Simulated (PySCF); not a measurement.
**Atomic calculation, with input and output: Os⁶³⁺**

- system: Os⁶³⁺, configuration 1s2 2s2 2p6 3s2 3p1, multiplicity 2.
- method: unrestricted PBE, even-tempered 16s10p4d4f, non-relativistic, point nucleus (PySCF)

### Input file
```python
from pyscf import gto, scf, dft, mp, cc
mol = gto.M(atom="Os 0 0 0", charge=63, spin=1, symmetry="D2h",
            basis=gto.etbs([(0, 16, 17, 2.5), (1, 10, 23, 2.5), (2, 4, 87, 2.7), (3, 4, 130, 2.7)]))
mf = dft.UKS(mol, xc="PBE")
mf.irrep_nelec = {'Ag': (3, 3), 'B1u': (1, 1), 'B2u': (2, 1), 'B3u': (1, 1)}
mf.kernel()
```

The script is an equivalent of what the driver set up; the driver started from orbitals of its own, so the log can be shorter than this script's would be, and it computed the properties (radii, ⟨L²⟩, response) afterwards. It held the occupations shell by shell, which the script's counts by irreducible representation don't always enforce.

### Log (extracts)
```
damping factor = 0
level_shift factor = 0
DIIS = <class 'pyscf.scf.diis.CDIIS'>
diis_start_cycle = 1
diis_space = 10
diis_damp = 0
SCF conv_tol = 1e-09
SCF conv_tol_grad = None
number electrons alpha = 7  beta = 6
XC functionals = PBE
    J. P. Perdew, K. Burke, and M. Ernzerhof.,  Phys. Rev. Lett. 77, 3865 (1996)
    J. P. Perdew, K. Burke, and M. Ernzerhof.,  Phys. Rev. Lett. 78, 1396 (1997)
    J. P. Perdew, K. Burke, and M. Ernzerhof.,  Phys. Rev. Lett. 77, 3865 (1996)
    J. P. Perdew, K. Burke, and M. Ernzerhof.,  Phys. Rev. Lett. 78, 1396 (1997)
cycle= 1 E= -11655.6446109355  delta_E= -0.0105  |g|= 0.0208  |ddm|= 0.0248
cycle= 2 E= -11655.6446142582  delta_E= -3.32e-06  |g|= 0.000727  |ddm|= 0.000682
cycle= 3 E= -11655.6446142622  delta_E= -3.99e-09  |g|= 3.14e-05  |ddm|= 2.42e-05
cycle= 4 E= -11655.6446142622  delta_E= -3.46e-11  |g|= 5.53e-07  |ddm|= 6.67e-07
converged SCF energy = -11655.6446142622  <S^2> = 0.75016111  2S+1 = 2.0001611
```

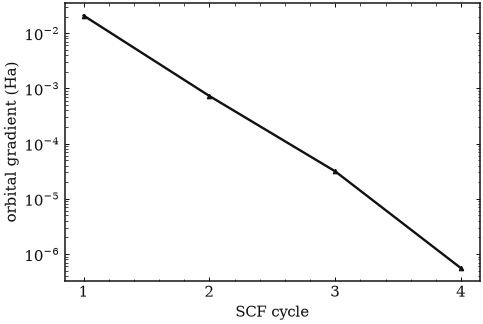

Fig. 1: Convergence: orbital gradient against the SCF cycle. The residual falls at every step. It goes from 0.021 to 5.5×10⁻⁷ in 4 steps.

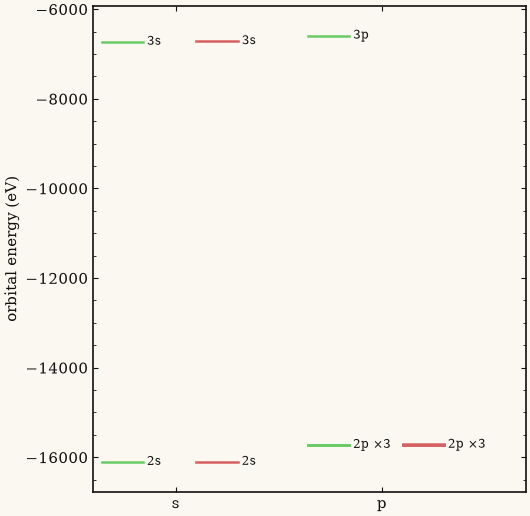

Fig. 2: Orbital energies of the mean field, from the top down to −16.10 keV, by angular momentum, α spin at the left of each column and β at the right; ×n counts the orbitals under one label. The highest filled orbital is 3p α at −6591 eV, the lowest empty one p α at −6588 eV.

### Summary

```tsv
quantity	value
outcome	converged
total energy	−11655.6446 hartree
kinetic energy	11656.8340 hartree
⟨S²⟩	0.750
⟨L²⟩	2.00
SCF iterations	4
hardware	1 CPU thread, shared host
```

### Notes

Relativity is left out, which matters for an atom this heavy.
